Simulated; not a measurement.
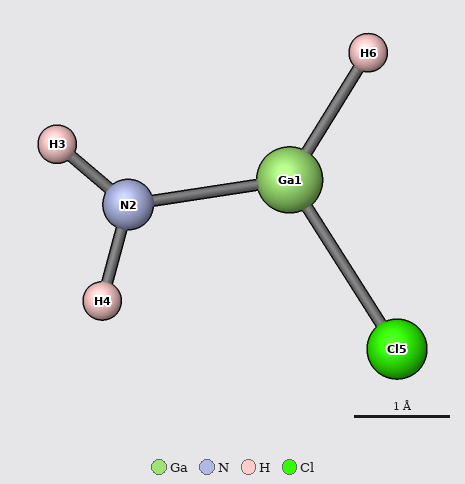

Figure 1. The input geometry (ball-and-stick view, seen on its broad side; atoms are numbered from 1 in the order of the input). Sticks mark near contacts. Bond lengths as drawn: Cl–Ga 2.11 Å, Ga–H 1.59 Å, Ga–N 1.75 Å and H–N 0.98 to 1.05 Å.

**Run report: GaNH3Cl, molecular dynamics (part 1 of 4)**

- system: GaNH3Cl
- method: RHF/def2-SVP

One setting was made poor on purpose. It belongs to a series of runs on one base structure; here: dynamics from the last frame of an earlier run. Figures and captions count atoms from 1; the log counts them from 0 in places.

### The program's output
```
Engine: dft, aarch64-unknown-linux-gnu
Functional definition: HF
  exchange = exact_x
  correlation = 0
832 factors; integrals over basis functions are off by at most 2.5e-4 eV
mean field evaluation 1: about -66354.5774 eV, gradient 3.3e1 eV
mean field evaluation 2: about -66354.6114 eV, gradient 3.3e1 eV
mean field evaluation 4: about -66357.0451 eV, gradient 2.4e0 eV
mean field evaluation 8: about -66357.0677 eV, gradient 1.5e-1 eV
mean field -66357.06781408 eV, -2438.5772637315 hartree, gradient 5.1e-5 eV, S^2 0.000000; 0 other end points of the search recorded, 0 dependent functions left out
the calculation of the forces begins
reference -66357.06781408 eV, -2438.5772637315 hartree; 29, 29 occupied and 50, 50 virtual orbitals, 832 factors
md step     0: t =     0.00 fs  T =   700.0 K  F+E_penalty+E_count = -66357.06781408 eV  E_kin = 0.361928 eV  conserved = -66356.70588609 eV  (35 SCF iters)
these checks for a lower state are left out or cut short: starts, cluster_reference, orbital_swaps, neighbouring_geometries, increment
832 factors; integrals over basis functions are off by at most 2.5e-4 eV
mean field evaluation 16: about -66357.0918 eV, gradient 1.9e-4 eV
mean field -66357.09179322 eV, -2438.5781449486 hartree, gradient 2.0e-5 eV, S^2 0.000000; 0 other end points of the search recorded, 0 dependent functions left out
the calculation of the forces begins
reference -66357.09179322 eV, -2438.5781449486 hartree; 29, 29 occupied and 50, 50 virtual orbitals, 832 factors
md step     1: t =     1.00 fs  T =   737.7 K  F+E_penalty+E_count = -66357.09179322 eV  E_kin = 0.381397 eV  conserved = -66356.70981163 eV  (34 SCF iters)
[... from here on the SCF iterations and repeated set-up lines of each step are left out, up to the last step ...]
md step     2: t =     2.00 fs  T =   627.9 K  F+E_penalty+E_count = -66357.03170990 eV  E_kin = 0.324634 eV  conserved = -66356.70377027 eV  (33 SCF iters)
md step     3: t =     3.00 fs  T =   582.5 K  F+E_penalty+E_count = -66356.99482202 eV  E_kin = 0.301186 eV  conserved = -66356.69425517 eV  (33 SCF iters)
md step     4: t =     4.00 fs  T =   770.8 K  F+E_penalty+E_count = -66357.09193152 eV  E_kin = 0.398555 eV  conserved = -66356.70844173 eV  (34 SCF iters)
md step     5: t =     5.00 fs  T =   882.3 K  F+E_penalty+E_count = -66357.14278641 eV  E_kin = 0.456198 eV  conserved = -66356.71063394 eV  (33 SCF iters)
md step     6: t =     6.00 fs  T =   772.2 K  F+E_penalty+E_count = -66357.08781769 eV  E_kin = 0.399279 eV  conserved = -66356.70092593 eV  (33 SCF iters)
md step     7: t =     7.00 fs  T =   681.6 K  F+E_penalty+E_count = -66357.05669587 eV  E_kin = 0.352401 eV  conserved = -66356.69728882 eV  (33 SCF iters)
md step     8: t =     8.00 fs  T =   736.2 K  F+E_penalty+E_count = -66357.10769752 eV  E_kin = 0.380621 eV  conserved = -66356.70108787 eV  (35 SCF iters)
md step     9: t =     9.00 fs  T =   821.6 K  F+E_penalty+E_count = -66357.18528494 eV  E_kin = 0.424821 eV  conserved = -66356.70815421 eV  (34 SCF iters)
md step    10: t =    10.00 fs  T =   752.0 K  F+E_penalty+E_count = -66357.19224575 eV  E_kin = 0.388795 eV  conserved = -66356.71149946 eV  (34 SCF iters)
md step    11: t =    11.00 fs  T =   558.0 K  F+E_penalty+E_count = -66357.11826182 eV  E_kin = 0.288483 eV  conserved = -66356.70097677 eV  (33 SCF iters)
md step    12: t =    12.00 fs  T =   524.0 K  F+E_penalty+E_count = -66357.11972244 eV  E_kin = 0.270933 eV  conserved = -66356.70053051 eV  (35 SCF iters)
md step    13: t =    13.00 fs  T =   641.9 K  F+E_penalty+E_count = -66357.19871965 eV  E_kin = 0.331901 eV  conserved = -66356.71299708 eV  (34 SCF iters)
md step    14: t =    14.00 fs  T =   634.5 K  F+E_penalty+E_count = -66357.19025331 eV  E_kin = 0.328047 eV  conserved = -66356.70973740 eV  (34 SCF iters)
md step    15: t =    15.00 fs  T =   526.2 K  F+E_penalty+E_count = -66357.11816307 eV  E_kin = 0.272057 eV  conserved = -66356.70207596 eV  (34 SCF iters)
md step    16: t =    16.00 fs  T =   513.2 K  F+E_penalty+E_count = -66357.08831746 eV  E_kin = 0.265323 eV  conserved = -66356.70047925 eV  (34 SCF iters)
md step    17: t =    17.00 fs  T =   658.8 K  F+E_penalty+E_count = -66357.12713954 eV  E_kin = 0.340609 eV  conserved = -66356.70472785 eV  (35 SCF iters)
md step    18: t =    18.00 fs  T =   829.6 K  F+E_penalty+E_count = -66357.16610351 eV  E_kin = 0.428943 eV  conserved = -66356.71162850 eV  (34 SCF iters)
md step    19: t =    19.00 fs  T =   788.9 K  F+E_penalty+E_count = -66357.09405350 eV  E_kin = 0.407901 eV  conserved = -66356.70868759 eV  (33 SCF iters)
md step    20: t =    20.00 fs  T =   640.3 K  F+E_penalty+E_count = -66356.96553796 eV  E_kin = 0.331067 eV  conserved = -66356.69023845 eV  (37 SCF iters)
md step    21: t =    21.00 fs  T =   759.4 K  F+E_penalty+E_count = -66357.00496621 eV  E_kin = 0.392617 eV  conserved = -66356.70339117 eV  (34 SCF iters)
md step    22: t =    22.00 fs  T =   898.3 K  F+E_penalty+E_count = -66357.05272789 eV  E_kin = 0.464466 eV  conserved = -66356.71248024 eV  (34 SCF iters)
md step    23: t =    23.00 fs  T =   735.5 K  F+E_penalty+E_count = -66356.94474228 eV  E_kin = 0.380288 eV  conserved = -66356.70041460 eV  (34 SCF iters)
md step    24: t =    24.00 fs  T =   526.9 K  F+E_penalty+E_count = -66356.82351674 eV  E_kin = 0.272410 eV  conserved = -66356.69230782 eV  (35 SCF iters)
md step    25: t =    25.00 fs  T =   536.8 K  F+E_penalty+E_count = -66356.81250759 eV  E_kin = 0.277567 eV  conserved = -66356.69351854 eV  (36 SCF iters)
md step    26: t =    26.00 fs  T =   747.5 K  F+E_penalty+E_count = -66356.89490201 eV  E_kin = 0.386486 eV  conserved = -66356.70283261 eV  (34 SCF iters)
md step    27: t =    27.00 fs  T =   855.5 K  F+E_penalty+E_count = -66356.92132960 eV  E_kin = 0.442340 eV  conserved = -66356.71351810 eV  (34 SCF iters)
md step    28: t =    28.00 fs  T =   609.9 K  F+E_penalty+E_count = -66356.75286008 eV  E_kin = 0.315334 eV  conserved = -66356.69561223 eV  (33 SCF iters)
md step    29: t =    29.00 fs  T =   484.5 K  F+E_penalty+E_count = -66356.65012931 eV  E_kin = 0.250523 eV  conserved = -66356.68126049 eV  (35 SCF iters)
md step    30: t =    30.00 fs  T =   755.7 K  F+E_penalty+E_count = -66356.77578610 eV  E_kin = 0.390731 eV  conserved = -66356.71103276 eV  (34 SCF iters)
md step    31: t =    31.00 fs  T =   807.2 K  F+E_penalty+E_count = -66356.74257137 eV  E_kin = 0.417374 eV  conserved = -66356.70360085 eV  (34 SCF iters)
md step    32: t =    32.00 fs  T =   535.4 K  F+E_penalty+E_count = -66356.54629277 eV  E_kin = 0.276812 eV  conserved = -66356.68538673 eV  (34 SCF iters)
md step    33: t =    33.00 fs  T =   381.0 K  F+E_penalty+E_count = -66356.42410877 eV  E_kin = 0.196993 eV  conserved = -66356.67888012 eV  (34 SCF iters)
md step    34: t =    34.00 fs  T =   609.2 K  F+E_penalty+E_count = -66356.48463151 eV  E_kin = 0.315002 eV  conserved = -66356.68300716 eV  (35 SCF iters)
md step    35: t =    35.00 fs  T =  1165.3 K  F+E_penalty+E_count = -66356.67119042 eV  E_kin = 0.602510 eV  conserved = -66356.69772170 eV  (34 SCF iters)
md step    36: t =    36.00 fs  T =  1390.9 K  F+E_penalty+E_count = -66356.72208789 eV  E_kin = 0.719146 eV  conserved = -66356.71321941 eV  (33 SCF iters)
md step    37: t =    37.00 fs  T =   927.2 K  F+E_penalty+E_count = -66356.47471344 eV  E_kin = 0.479374 eV  conserved = -66356.66794925 eV  (33 SCF iters)
md step    38: t =    38.00 fs  T =   872.3 K  F+E_penalty+E_count = -66356.53359600 eV  E_kin = 0.451000 eV  conserved = -66356.68084761 eV  (34 SCF iters)
md step    39: t =    39.00 fs  T =  1020.2 K  F+E_penalty+E_count = -66356.75718289 eV  E_kin = 0.527494 eV  conserved = -66356.71588946 eV  (34 SCF iters)
md step    40: t =    40.00 fs  T =   679.5 K  F+E_penalty+E_count = -66356.69950511 eV  E_kin = 0.351344 eV  conserved = -66356.70149785 eV  (34 SCF iters)
md step    41: t =    41.00 fs  T =   345.0 K  F+E_penalty+E_count = -66356.59403624 eV  E_kin = 0.178361 eV  conserved = -66356.69084457 eV  (34 SCF iters)
md step    42: t =    42.00 fs  T =   328.2 K  F+E_penalty+E_count = -66356.61963433 eV  E_kin = 0.169694 eV  conserved = -66356.69121218 eV  (37 SCF iters)
md step    43: t =    43.00 fs  T =   554.4 K  F+E_penalty+E_count = -66356.76490084 eV  E_kin = 0.286641 eV  conserved = -66356.70066939 eV  (34 SCF iters)
md step    44: t =    44.00 fs  T =   744.1 K  F+E_penalty+E_count = -66356.88950693 eV  E_kin = 0.384728 eV  conserved = -66356.71372377 eV  (34 SCF iters)
md step    45: t =    45.00 fs  T =   637.3 K  F+E_penalty+E_count = -66356.84031760 eV  E_kin = 0.329492 eV  conserved = -66356.70445576 eV  (34 SCF iters)
md step    46: t =    46.00 fs  T =   565.8 K  F+E_penalty+E_count = -66356.79229604 eV  E_kin = 0.292517 eV  conserved = -66356.68578252 eV  (34 SCF iters)
md step    47: t =    47.00 fs  T =   856.0 K  F+E_penalty+E_count = -66356.96537359 eV  E_kin = 0.442602 eV  conserved = -66356.71025074 eV  (34 SCF iters)
md step    48: t =    48.00 fs  T =   996.1 K  F+E_penalty+E_count = -66357.06088053 eV  E_kin = 0.515021 eV  conserved = -66356.71335747 eV  (33 SCF iters)
md step    49: t =    49.00 fs  T =   790.6 K  F+E_penalty+E_count = -66356.99740644 eV  E_kin = 0.408797 eV  conserved = -66356.70087700 eV  (33 SCF iters)
md step    50: t =    50.00 fs  T =   620.4 K  F+E_penalty+E_count = -66356.95873694 eV  E_kin = 0.320773 eV  conserved = -66356.69539927 eV  (34 SCF iters)
md step    51: t =    51.00 fs  T =   668.1 K  F+E_penalty+E_count = -66357.03182497 eV  E_kin = 0.345446 eV  conserved = -66356.69919483 eV  (34 SCF iters)
md step    52: t =    52.00 fs  T =   792.4 K  F+E_penalty+E_count = -66357.15513943 eV  E_kin = 0.409705 eV  conserved = -66356.70979025 eV  (33 SCF iters)
md step    53: t =    53.00 fs  T =   730.3 K  F+E_penalty+E_count = -66357.18698464 eV  E_kin = 0.377569 eV  conserved = -66356.71475733 eV  (33 SCF iters)
md step    54: t =    54.00 fs  T =   514.0 K  F+E_penalty+E_count = -66357.11034266 eV  E_kin = 0.265767 eV  conserved = -66356.70078661 eV  (33 SCF iters)
md step    55: t =    55.00 fs  T =   490.1 K  F+E_penalty+E_count = -66357.12511768 eV  E_kin = 0.253385 eV  conserved = -66356.70186624 eV  (34 SCF iters)
md step    56: t =    56.00 fs  T =   618.7 K  F+E_penalty+E_count = -66357.21635230 eV  E_kin = 0.319870 eV  conserved = -66356.71558648 eV  (34 SCF iters)
md step    57: t =    57.00 fs  T =   593.7 K  F+E_penalty+E_count = -66357.20218816 eV  E_kin = 0.306955 eV  conserved = -66356.71183440 eV  (34 SCF iters)
md step    58: t =    58.00 fs  T =   458.5 K  F+E_penalty+E_count = -66357.11612704 eV  E_kin = 0.237071 eV  conserved = -66356.70342698 eV  (34 SCF iters)
md step    59: t =    59.00 fs  T =   433.5 K  F+E_penalty+E_count = -66357.07720328 eV  E_kin = 0.224113 eV  conserved = -66356.70089746 eV  (35 SCF iters)
md step    60: t =    60.00 fs  T =   613.1 K  F+E_penalty+E_count = -66357.12628751 eV  E_kin = 0.317004 eV  conserved = -66356.70588594 eV  (34 SCF iters)
md step    61: t =    61.00 fs  T =   860.5 K  F+E_penalty+E_count = -66357.18511497 eV  E_kin = 0.444922 eV  conserved = -66356.71471441 eV  (34 SCF iters)
md step    62: t =    62.00 fs  T =   874.3 K  F+E_penalty+E_count = -66357.11143669 eV  E_kin = 0.452026 eV  conserved = -66356.70819879 eV  (34 SCF iters)
md step    63: t =    63.00 fs  T =   780.6 K  F+E_penalty+E_count = -66356.99423528 eV  E_kin = 0.403586 eV  conserved = -66356.68818828 eV  (34 SCF iters)
md step    64: t =    64.00 fs  T =   957.5 K  F+E_penalty+E_count = -66357.07085257 eV  E_kin = 0.495075 eV  conserved = -66356.70679564 eV  (36 SCF iters)
md step    65: t =    65.00 fs  T =  1037.8 K  F+E_penalty+E_count = -66357.12193088 eV  E_kin = 0.536604 eV  conserved = -66356.71415944 eV  (34 SCF iters)
md step    66: t =    66.00 fs  T =   770.9 K  F+E_penalty+E_count = -66357.01758399 eV  E_kin = 0.398586 eV  conserved = -66356.70322725 eV  (34 SCF iters)
md step    67: t =    67.00 fs  T =   510.3 K  F+E_penalty+E_count = -66356.91583023 eV  E_kin = 0.263836 eV  conserved = -66356.69651637 eV  (34 SCF iters)
md step    68: t =    68.00 fs  T =   487.9 K  F+E_penalty+E_count = -66356.92348368 eV  E_kin = 0.252275 eV  conserved = -66356.69813375 eV  (34 SCF iters)
md step    69: t =    69.00 fs  T =   638.6 K  F+E_penalty+E_count = -66357.01239874 eV  E_kin = 0.330182 eV  conserved = -66356.70737251 eV  (34 SCF iters)
md step    70: t =    70.00 fs  T =   697.5 K  F+E_penalty+E_count = -66357.04504475 eV  E_kin = 0.360653 eV  conserved = -66356.71502381 eV  (34 SCF iters)
md step    71: t =    71.00 fs  T =   528.1 K  F+E_penalty+E_count = -66356.93455796 eV  E_kin = 0.273065 eV  conserved = -66356.69995709 eV  (34 SCF iters)
md step    72: t =    72.00 fs  T =   497.9 K  F+E_penalty+E_count = -66356.89115303 eV  E_kin = 0.257436 eV  conserved = -66356.69181719 eV  (35 SCF iters)
md step    73: t =    73.00 fs  T =   776.5 K  F+E_penalty+E_count = -66357.01338091 eV  E_kin = 0.401504 eV  conserved = -66356.71199859 eV  (33 SCF iters)
md step    74: t =    74.00 fs  T =   917.7 K  F+E_penalty+E_count = -66357.03662032 eV  E_kin = 0.474512 eV  conserved = -66356.70974160 eV  (34 SCF iters)
md step    75: t =    75.00 fs  T =   783.0 K  F+E_penalty+E_count = -66356.93208235 eV  E_kin = 0.404856 eV  conserved = -66356.69761085 eV  (34 SCF iters)
md step    76: t =    76.00 fs  T =   679.5 K  F+E_penalty+E_count = -66356.86439062 eV  E_kin = 0.351328 eV  conserved = -66356.69196575 eV  (34 SCF iters)
md step    77: t =    77.00 fs  T =   802.3 K  F+E_penalty+E_count = -66356.92381353 eV  E_kin = 0.414814 eV  conserved = -66356.69534405 eV  (34 SCF iters)
md step    78: t =    78.00 fs  T =  1014.9 K  F+E_penalty+E_count = -66357.05499551 eV  E_kin = 0.524727 eV  conserved = -66356.70765702 eV  (33 SCF iters)
md step    79: t =    79.00 fs  T =   943.4 K  F+E_penalty+E_count = -66357.07952450 eV  E_kin = 0.487794 eV  conserved = -66356.71501644 eV  (33 SCF iters)
md step    80: t =    80.00 fs  T =   612.3 K  F+E_penalty+E_count = -66356.95791267 eV  E_kin = 0.316581 eV  conserved = -66356.69566791 eV  (33 SCF iters)
md step    81: t =    81.00 fs  T =   536.6 K  F+E_penalty+E_count = -66356.96619852 eV  E_kin = 0.277465 eV  conserved = -66356.69708267 eV  (34 SCF iters)
md step    82: t =    82.00 fs  T =   665.5 K  F+E_penalty+E_count = -66357.08497625 eV  E_kin = 0.344091 eV  conserved = -66356.71489834 eV  (32 SCF iters)
md step    83: t =    83.00 fs  T =   609.9 K  F+E_penalty+E_count = -66357.08321772 eV  E_kin = 0.315333 eV  conserved = -66356.71123880 eV  (33 SCF iters)
md step    84: t =    84.00 fs  T =   439.4 K  F+E_penalty+E_count = -66357.00322376 eV  E_kin = 0.227200 eV  conserved = -66356.70277425 eV  (33 SCF iters)
md step    85: t =    85.00 fs  T =   393.8 K  F+E_penalty+E_count = -66356.97306689 eV  E_kin = 0.203587 eV  conserved = -66356.69998145 eV  (33 SCF iters)
md step    86: t =    86.00 fs  T =   558.9 K  F+E_penalty+E_count = -66357.03631078 eV  E_kin = 0.288976 eV  conserved = -66356.70495056 eV  (36 SCF iters)
md step    87: t =    87.00 fs  T =   794.5 K  F+E_penalty+E_count = -66357.11511873 eV  E_kin = 0.410781 eV  conserved = -66356.71463288 eV  (33 SCF iters)
md step    88: t =    88.00 fs  T =   807.0 K  F+E_penalty+E_count = -66357.06186464 eV  E_kin = 0.417268 eV  conserved = -66356.70903623 eV  (33 SCF iters)
md step    89: t =    89.00 fs  T =   721.7 K  F+E_penalty+E_count = -66356.95765634 eV  E_kin = 0.373162 eV  conserved = -66356.68861447 eV  (33 SCF iters)
md step    90: t =    90.00 fs  T =   918.9 K  F+E_penalty+E_count = -66357.04328782 eV  E_kin = 0.475114 eV  conserved = -66356.70632027 eV  (33 SCF iters)
md step    91: t =    91.00 fs  T =  1045.3 K  F+E_penalty+E_count = -66357.10984648 eV  E_kin = 0.540484 eV  conserved = -66356.71387197 eV  (33 SCF iters)
md step    92: t =    92.00 fs  T =   820.2 K  F+E_penalty+E_count = -66357.02185272 eV  E_kin = 0.424100 eV  conserved = -66356.70326428 eV  (33 SCF iters)
md step    93: t =    93.00 fs  T =   576.4 K  F+E_penalty+E_count = -66356.93196067 eV  E_kin = 0.297999 eV  conserved = -66356.69635187 eV  (34 SCF iters)
md step    94: t =    94.00 fs  T =   559.4 K  F+E_penalty+E_count = -66356.95118670 eV  E_kin = 0.289254 eV  conserved = -66356.69821044 eV  (34 SCF iters)
md step    95: t =    95.00 fs  T =   693.6 K  F+E_penalty+E_count = -66357.04721303 eV  E_kin = 0.358633 eV  conserved = -66356.70872816 eV  (35 SCF iters)
md step    96: t =    96.00 fs  T =   697.0 K  F+E_penalty+E_count = -66357.07109395 eV  E_kin = 0.360397 eV  conserved = -66356.71529036 eV  (34 SCF iters)
md step    97: t =    97.00 fs  T =   512.2 K  F+E_penalty+E_count = -66356.96951635 eV  E_kin = 0.264853 eV  conserved = -66356.69811352 eV  (34 SCF iters)
md step    98: t =    98.00 fs  T =   533.7 K  F+E_penalty+E_count = -66356.97558506 eV  E_kin = 0.275940 eV  conserved = -66356.69778256 eV  (34 SCF iters)
md step    99: t =    99.00 fs  T =   776.6 K  F+E_penalty+E_count = -66357.09632373 eV  E_kin = 0.401510 eV  conserved = -66356.71395708 eV  (33 SCF iters)
md step   100: t =   100.00 fs  T =   843.8 K  F+E_penalty+E_count = -66357.10742435 eV  E_kin = 0.436266 eV  conserved = -66356.70880636 eV  (33 SCF iters)
md step   101: t =   101.00 fs  T =   739.6 K  F+E_penalty+E_count = -66357.04249104 eV  E_kin = 0.382384 eV  conserved = -66356.70010762 eV  (34 SCF iters)
md step   102: t =   102.00 fs  T =   713.1 K  F+E_penalty+E_count = -66357.02994616 eV  E_kin = 0.368722 eV  conserved = -66356.69724160 eV  (34 SCF iters)
md step   103: t =   103.00 fs  T =   849.5 K  F+E_penalty+E_count = -66357.11448207 eV  E_kin = 0.439212 eV  conserved = -66356.70232618 eV  (34 SCF iters)
md step   104: t =   104.00 fs  T =   962.4 K  F+E_penalty+E_count = -66357.21590597 eV  E_kin = 0.497582 eV  conserved = -66356.71235621 eV  (34 SCF iters)
```

Time and hardware: the run behind this (6 atoms in its input) took 6.1 min of wall time on one thread of Arm Neoverse N1, with a peak memory of 0.14 GiB. Command: `dft run input.yaml --threads 1 --pin off --max-ram 2048MiB --backend cpu --events-out ev --progress --plain --runs-dir out`. The host was shared, and the program was a development build.
